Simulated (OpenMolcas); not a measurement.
**One shape, several levels: CH2OSSi (SMILES O=C1[SiH2]S1)**

Wanted: a comparison of 5 runs (HF/STO-3G, B3LYP/6-31G*, B3LYP/def2-SVPD, PBE/6-311+G**) of CH2OSSi. 

The calculation is run with OpenMolcas 26.06.

4 further runs of the same task are left out: 1 that didn't finish, 3 set aside as unsound or not needed.

## 1. The molecule

CH2OSSi has 6 atoms, charge 0, and is taken as a singlet. SMILES: `O=C1[SiH2]S1`. The shape is that of a GFN2-xTB optimisation.

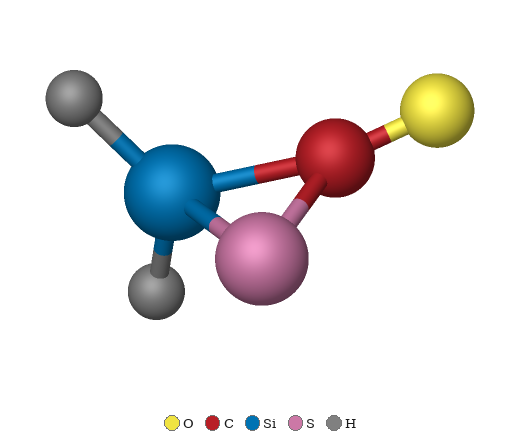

Viewed from a chosen angle; oxygen yellow, carbon red, silicon blue, sulfur pink, hydrogen grey.

## 2. Energy and forces at HF/STO-3G (run 1)

job.inp reads:

```
* CH2OSSi Hartree-Fock
&GATEWAY
BasLib=$CurrDir
Coord
6
angstrom
O       -0.633390      -2.071640       0.530640
C       -0.447490      -0.966780       0.143850
Si       0.494700       0.633630       0.041890
S       -1.364070       0.101370      -0.972820
H        1.634320       0.701280      -0.845400
H        0.315920       1.602140       1.101850
Basis=STO-3G
Group=NoSym
&SEWARD
&SCF
Thresholds=1e-10 1e-07 1e-07 1e-05
PrOrbitals=1 1
&ALASKA
```

The basis set STO-3G is read from a file made from the Basis Set Exchange's data (not shown).

Launch:

```console
$ export MOLCAS_MEM=1860
$ pymolcas job.inp > job.log
```

Log:

```text
--- Start Module: gateway ---
[...]
--- Stop Module: gateway /rc=_RC_ALL_IS_WELL_ ---
[...]
      Basis functions           30
[...]
--- Start Module: scf ---
[...]
       Convergence after  15 Iterations
[...]
::    Total SCF energy                               -791.1311068754
[...]
      Total spin, S                                     0.0000000000
[...]
      Total electronic charge=   46.000000
      Total            charge=   -0.000000
[...]
      Dipole Moment (debye):
      Origin of the operator (angstrom)=   -0.4814   -0.2384   -0.2163
                   X=  2.1126E+00               Y=  2.3740E+00               Z=  3.3309E-01           Total=  3.1953E+00
      Quadrupole Moment (debye*angstrom):
[...]
--- Stop Module: scf /rc=_RC_ALL_IS_WELL_ ---
--- Start Module: alaska ---
[...]
 *              Molecular gradients               *
 **************************************************
  Irreducible representation: a
 ------------------------------------------------------------------------------------------
                              X                       Y                       Z
 ------------------------------------------------------------------------------------------
  O1               -6.46884956410965E-04    5.10195641829050E-02   -2.40761519090666E-02
  C2                6.49809655098199E-04   -6.22713550926099E-02    2.92868425614206E-02
  SI3               3.79262675077285E-02    1.34741797047031E-02    1.89579864674254E-02
  S4               -3.53378296977560E-02   -7.84063505020516E-03   -2.03913513532541E-02
  H5                6.53344763247254E-03   -2.70237720422473E-03   -1.36572287099299E-02
  H6               -9.12481014113120E-03    8.32062345940976E-03    9.87990294338159E-03
 ------------------------------------------------------------------------------------------
--- Stop Module: alaska /rc=_RC_ALL_IS_WELL_ ---
[...]
```

Wall time 1.4 s (1 thread of Intel Xeon 6975P-C (Granite Rapids), shared host); peak memory 0.37 GiB.

## 3. Energy and forces at B3LYP/6-31G(d) (spherical functions) (run 2)

job.input reads:

```
&GATEWAY
BasLib=$CurrDir
Coord
6
angstrom
O       -0.633390      -2.071640       0.530640
C       -0.447490      -0.966780       0.143850
Si       0.494700       0.633630       0.041890
S       -1.364070       0.101370      -0.972820
H        1.634320       0.701280      -0.845400
H        0.315920       1.602140       1.101850
Basis=6-31Gs
Group=NoSym
&SEWARD
GridInput
Grid=UltraFine
End of Grid
&SCF
KSDFT=B3LYP
Thresholds=1e-10 1e-07 1e-07 1e-05
PrOrbitals=1 1
&ALASKA
```

The basis set 6-31G* is read from a file made from the Basis Set Exchange's data (not shown).

Launch:

```console
$ export MOLCAS_MEM=1860
$ pymolcas job.input > job.log
```

Log:

```text
--- Start Module: gateway ---
[...]
--- Stop Module: gateway /rc=_RC_ALL_IS_WELL_ ---
[...]
      Basis functions           68
[...]
--- Start Module: scf ---
[...]
       Convergence after  16 Iterations
[...]
::    Total KS-DFT energy                            -802.1814857127
[...]
      Total spin, S                                     0.0000000000
[...]
      Total electronic charge=   46.000000
      Total            charge=   -0.000000
[...]
      Dipole Moment (debye):
      Origin of the operator (angstrom)=   -0.4814   -0.2384   -0.2163
                   X=  2.1920E+00               Y=  2.7546E+00               Z=  2.0932E-01           Total=  3.5266E+00
      Quadrupole Moment (debye*angstrom):
[...]
--- Stop Module: scf /rc=_RC_ALL_IS_WELL_ ---
[...]
--- Start Module: alaska ---
[...]
 *              Molecular gradients               *
 **************************************************
  Irreducible representation: a
 ------------------------------------------------------------------------------------------
                              X                       Y                       Z
 ------------------------------------------------------------------------------------------
  O1                5.39826748154226E-04    2.05462982887994E-02   -9.12754606642352E-03
  C2               -5.53676468861708E-03   -5.88020852547810E-03   -1.07688953453211E-03
  SI3               1.70849079347093E-02    1.18733111762470E-02    5.67664324937489E-03
  S4                5.12073893423093E-03   -1.12549100315391E-02    8.66052971103848E-03
  H5               -1.30417960970397E-02   -4.74656673776311E-03    4.32804597193126E-03
  H6               -4.16691283140569E-03   -1.05379241703414E-02   -8.46078333142319E-03
 ------------------------------------------------------------------------------------------
--- Stop Module: alaska /rc=_RC_ALL_IS_WELL_ ---
[...]
```

It took 15 s on 1 thread of Intel Xeon 6975P-C (Granite Rapids), shared host; peak memory 0.41 GiB.

Runs 3 to 4 aren't shown in full; the table further down has their settings and results.

## 4. Energy and forces at PBE/6-311+G(d,p) (run 5)

job.inp reads:

```
&GATEWAY
BasLib
$CurrDir
Coord
6
angstrom
O       -0.633390      -2.071640       0.530640
C       -0.447490      -0.966780       0.143850
Si       0.494700       0.633630       0.041890
S       -1.364070       0.101370      -0.972820
H        1.634320       0.701280      -0.845400
H        0.315920       1.602140       1.101850
Basis
6-311pGss
Group
NoSym
&SEWARD
GridInput
Grid=UltraFine
End of Grid
&SCF
KSDFT
PBE
Thresholds
1e-10 1e-07 1e-07 1e-05
PrOrbitals
1 1
&ALASKA
```

The basis set 6-311+G** is read from a file made from the Basis Set Exchange's data (not shown).

Launch:

```console
$ export MOLCAS_MEM=1860
$ pymolcas job.inp > job.log
```

Log:

```text
--- Start Module: gateway ---
[...]
--- Stop Module: gateway /rc=_RC_ALL_IS_WELL_ ---
[...]
      Basis functions          116
[...]
--- Start Module: scf ---
[...]
       Convergence after  19 Iterations
[...]
::    Total KS-DFT energy                            -801.8082397030
[...]
      Total spin, S                                     0.0000000000
[...]
      Total electronic charge=   46.000000
      Total            charge=   -0.000000
[...]
      Dipole Moment (debye):
      Origin of the operator (angstrom)=   -0.4814   -0.2384   -0.2163
                   X=  1.9265E+00               Y=  2.7806E+00               Z=  1.7414E-02           Total=  3.3828E+00
      Quadrupole Moment (debye*angstrom):
[...]
--- Stop Module: scf /rc=_RC_ALL_IS_WELL_ ---
[...]
--- Start Module: alaska ---
[...]
 *              Molecular gradients               *
 **************************************************
  Irreducible representation: a
 ------------------------------------------------------------------------------------------
                              X                       Y                       Z
 ------------------------------------------------------------------------------------------
  O1                1.96280458701947E-03    2.69641269901406E-02   -1.11439701349685E-02
  C2               -5.33155661250140E-03   -1.23000077817026E-02    2.04639617447067E-03
  SI3               1.43972627471918E-02    1.21374790293309E-02    3.74213903577125E-03
  S4                7.07133041059294E-03   -9.38879353434974E-03    9.12034500074554E-03
  H5               -1.53873239793989E-02   -4.50901214256005E-03    7.32284272491679E-03
  H6               -2.71251715294951E-03   -1.29037925607722E-02   -1.10877528008926E-02
 ------------------------------------------------------------------------------------------
--- Stop Module: alaska /rc=_RC_ALL_IS_WELL_ ---
[...]
```

It took 40 s on 1 thread of Intel Xeon 6975P-C (Granite Rapids), shared host; peak memory 0.71 GiB.

## 5. The series

```tsv
run	level	integration grid	Cartesian functions	energy (Eh)	dipole moment (D)	HOMO energy (eV)	LUMO energy (eV)	wall time
1	HF/STO-3G	–	no	-791.131107	3.20	-6.21	8.21	1.4 s
2	B3LYP/6-31G* (spherical functions)	UltraFine	no	-802.181486	3.53	-6.59	-1.34	15 s
3	B3LYP/6-31G* (Cartesian functions)	UltraFine	yes	-802.188221	3.53	-6.59	-1.34	15 s
4	B3LYP/def2-SVPD	UltraFine	no	-801.941271	3.60	-6.89	-1.78	37 s
5	PBE/6-311+G**	UltraFine	no	-801.808240	3.38	-5.88	-2.49	40 s
```

## 6. Results

```
                       quantity          value
            run 5: total energy  -801.80824 Eh
           run 5: dipole moment         3.38 D
             run 5: HOMO energy       -5.88 eV
             run 5: LUMO energy       -2.49 eV
           run 5: HOMO–LUMO gap        3.38 eV
run 5: largest force on an atom     1.504 eV/Å
```

The dipole moment (its size) runs from 3.20 D (HF/STO-3G) to 3.60 D (B3LYP/def2-SVPD). The two ends differ in method and basis. The HOMO–LUMO gap runs from 3.38 eV (PBE/6-311+G**) to 14.41 eV (HF/STO-3G). Totals of different functionals can't be ranked against each other. In run 1 the basis is minimal, so the values are rough. All runs together took 1.8 min, the longest 40 s.
